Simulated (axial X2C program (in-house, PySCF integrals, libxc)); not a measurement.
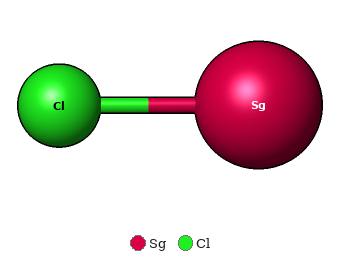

*The molecule at the reference distance of 2.291 Å.*

**Relativistic diatomic calculation, with input and output: SgCl**

SgCl, single determinant with M_S = 3/2 and |Λ| = 1. Computed at this level: HF, spin-free X2C-1e, Sg dyall-cv3z, Cl dyall-av3z (cores contracted) (axial X2C program (in-house, PySCF integrals, libxc)).

### The input
```
{"zs": [106, 17], "q": 0, "bas": ["dyall-cv3z", "dyall-av3z"], "levels": ["PBE0", "HF", "TPSS"], "cc": true, "r0": 2.42, "thr": -1.0, "nmax": 90, "npts": 10, "nst": 2, "ntry": 6}
```

The line is the task of a batch: nuclear charges, charge, bases, the levels to run, a first guess of the distance and further settings. This report covers HF without spin-orbit coupling. The log is that of the reference distance 2.291 Å.

Launched within a batch (the task file carries these settings):
```bash
python <driver script> task.json out
```

### The program's output
```
spin-free X2C-1e  HF
basis functions 284  fitting functions 1249  grid points 5081
iter        total energy     max residual
   1     -40982.286168999     2.43e+00
   2     -40982.343910568     1.21e-02
   3     -40982.346482200     2.71e-03
   4     -40982.347279984     2.23e-03
   5     -40982.347754387     2.03e-03
   6     -40982.348376873     1.72e-03
   7     -40982.348747482     1.39e-03
   8     -40982.349301054     6.67e-04
   9     -40982.349407933     2.25e-04
  10     -40982.349418236     1.50e-04
  11     -40982.349421254     6.81e-05
  12     -40982.349422009     3.43e-05
  13     -40982.349422064     7.15e-06
  14     -40982.349422072     2.90e-06
  15     -40982.349422073     1.39e-06
converged
one-electron -56169.01865217  Coulomb 15426.91318947  exact exchange -656.47151680  xc functional 0.00000000  nuclear repulsion 416.22755743
correlated 13  virtual 341  natural virtual 90  E(MP2) -0.305616179  MP2 remainder -0.019911901
iter   CCSD correlation   residual
   1     -0.301681914   1.41e-01
   2     -0.311028095   7.12e-02
   3     -0.314652768   4.14e-02
   4     -0.315215500   2.06e-02
   5     -0.315547728   9.25e-03
   6     -0.315678333   4.84e-03
   7     -0.315723227   2.50e-03
   8     -0.315755209   1.19e-03
   9     -0.315748065   5.12e-04
  10     -0.315754099   2.39e-04
  11     -0.315753241   1.09e-04
  12     -0.315754513   6.08e-05
  13     -0.315754479   3.40e-05
  14     -0.315754520   1.81e-05
  15     -0.315754592   9.02e-06
  16     -0.315754607   4.09e-06
(T) -0.015203840599017984  T1 0.0520  D1 0.1606  max T2 0.086
```

### The points of the curve

| R (Å) | E (hartree) | dipole (D; origin at the first atom, positive when the second is positive) | highest filled (eV) | lowest empty (eV) |
| --- | --- | --- | --- | --- |
| 2.154 | −40982.335180 | −0.71 | −6.84 | 0.49 |
| 2.222 | −40982.344472 | −1.01 | −6.99 | 0.44 |
| 2.291 | −40982.349422 | −1.35 | −7.15 | 0.38 |
| 2.371 | −40982.351129 | −1.82 | −7.35 | 0.31 |
| 2.451 | −40982.349662 | −2.32 | −7.55 | 0.22 |

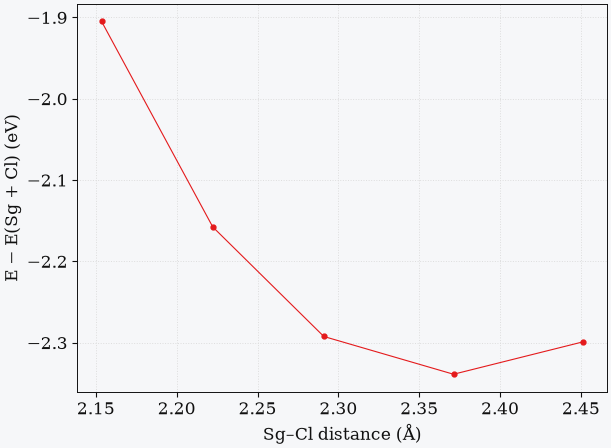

*Energy at 5 bond lengths, for one set of occupations held fixed; the line joins the points.*

A polynomial of degree 3 through 5 points gives rₑ = 2.370 Å, ωₑ = 343.2 cm⁻¹ and Bₑ = 0.09702 cm⁻¹. The minimum lies 2.34 eV below Sg + Cl, each computed as one determinant at the same level.

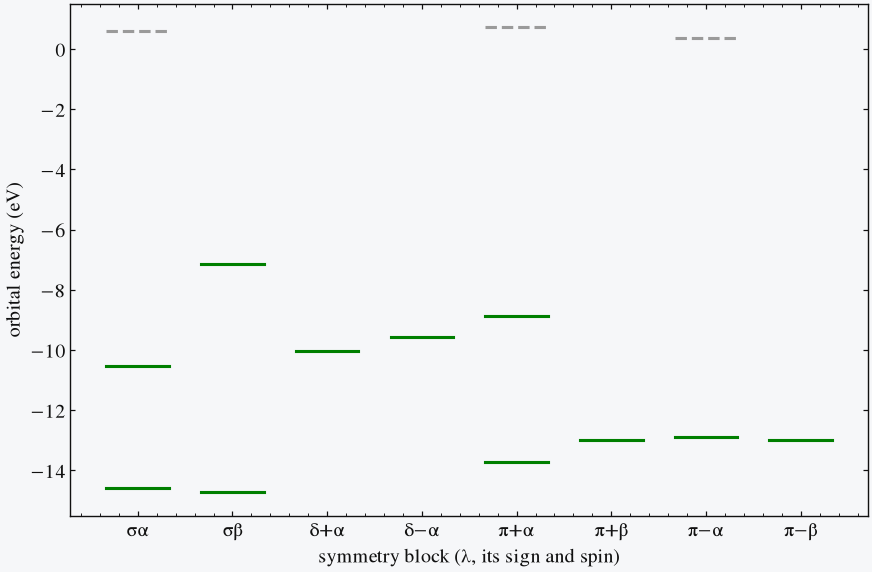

*Orbital energies near the frontier at 2.29 Å, filled (solid) and empty (dashed); a label such as π−α means λ = −1 and α spin.*

The highest filled orbital (σβ; 61 % Sg s, 22 % Sg p) lies at −7.15 eV, the lowest empty one (π−α; 48 % Sg p, 46 % Sg d) at 0.38 eV.

### Results in brief

```
                    quantity                                                                  value
                     outcome                                                              converged
              bond length rₑ                                                                2.370 Å
                          ωₑ                                                             343.2 cm⁻¹
       energy at the minimum                                                   −40982.35113 hartree
   depth below the fragments                                                                2.34 eV
largest ⟨S²⟩ along the curve                                                                   4.18
                    hardware  1 thread of AMD EPYC (Zen 4), 64 GiB of memory available, shared host
                   wall time                                                                  4.7 s
```

### Remarks

Hartree–Fock lacks correlation, so it usually binds too weakly. ⟨S²⟩ reaches 4.18 where a pure state of this multiplicity has 3.75, so the determinant is spin-contaminated. Limits: 5 of the 10 points asked for were kept.
